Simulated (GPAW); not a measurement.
# carbon nanotube (4, 4); one C replaced by Al: current against bias, fitted and tested on a withheld row

System: carbon nanotube (4, 4); one C replaced by Al, 191 C and 1 Al in the cell. Cell as run: a = 13.424, b = 13.424, c = 29.514 Å, angles 90.0, 90.0, 90.0°, 192 atoms. From the study “A carbon nanotube (4, 4); one C replaced by Al: transmission at several levels”.

Method: GPAW LCAO, PAW setups; Landauer transmission from Green's functions with principal layers (ASE), zero bias; GPAW LCAO, PAW setups; Landauer transmission from Green's functions with principal layers (ASE), zero bias (GPAW 26.7.0). Settings shared by all rows: szp(dzp) basis, PBE, grid spacing 0.2 Å, smearing width 0.1 eV, energies (-2, 2, 0.05) eV, broadening 0.0001 eV, 1×1×3 SCF mesh, 15 k-points along the leads, period 7.37854 Å, temperature 300 K, repeats 2. The geometry was built from estimated bond lengths and not relaxed, so the numbers describe this model structure. The run had no spin polarisation, so a magnetic state, which chains and small molecules with open shells often have, wasn't tested. The currents use the zero-bias T(E) throughout, which holds only while the bias is small against the distance to the nearest feature.

Current through one cell, from the zero-bias transmission. not self-consistent under bias; the bias window is split evenly.

Results; the value marked ? is withheld:

```csv
bias (V),current (μA)
0.1,13.5
0.2,27.0
0.5,67.0
1,131.6
1.5,?
2,251.8
```

Q: Fit the rows given and predict the current at bias = 1.5 V.

**Law.** With a transmission fixed at zero bias and a window split evenly, the current is odd in the bias: the first term is the conductance and the next ones follow the change of the transmission across the window. In symbols, I = c1 V + c3 V³ + c5 V⁵, with current in μA.

**Fit.** Least squares on 5 rows gives c1 = 134.954, c3 = -3.7223 and c5 = 0.36467.

```csv
bias (V),computed,fit,computed − fit
0.1,13.5,13.49,0.01
0.2,27.0,26.96,0.04
0.5,67.0,67.02,-0.02
1,131.6,131.60,0.00
2,251.8,251.80,0.00
```

In this fit the linear term is a conductance of 1.74 G₀ (G₀ = 77.48 μS).

**Prediction.** At bias = 1.5 V the law predicts 192.64 μA. The computed value is 192.2 μA, 0.44 below the prediction (0.2 % of it). The row lies between fitted rows, so this is an interpolation. The miss is 21 times the rms residual of the fit, 0.02.

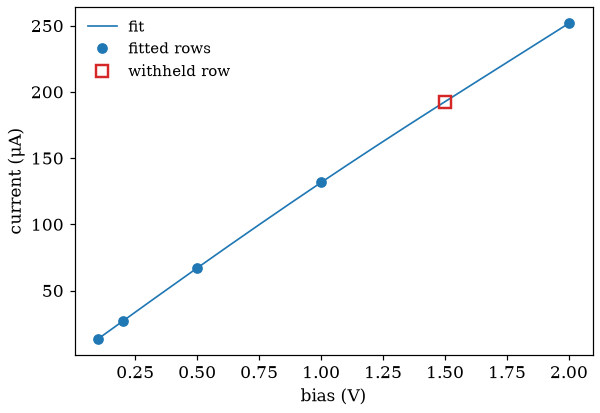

The rows, the fitted law and the withheld row.

The run (GPAW, transmission, PBE, LCAO, AlC191, 192 atoms, k-mesh 1×1×3, basis szp(dzp), transverse mesh 1×1) took 27 min on 1 thread of Intel Xeon Platinum 8488C (Sapphire Rapids), shared host.

[Logs are printed without paths, hosts, clocks, repeated set-up lines and the standing remarks that a program may print on its own settings, such as how far it seeks lower states.]

[Hosts, paths, dates, database ids (printed as entryN), source tags and the programs' standing remarks are cut or masked in the printed files.]
